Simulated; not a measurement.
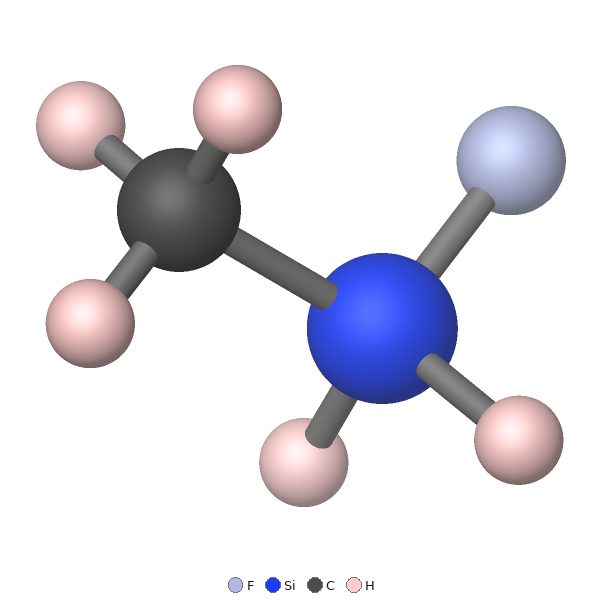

Computed geometry: PBE0-D4/def2-TZVP optimisation. Properties computed with RHF-CCSD(T), frozen core/def2-TZVPP.

> What is the T1 diagnostic?

0.010.

Time and hardware: the CCSD(T)/def2-TZVPP run behind this (8 atoms in its input) needed 16 s on 4 threads (processor not recorded). The program was a development build.
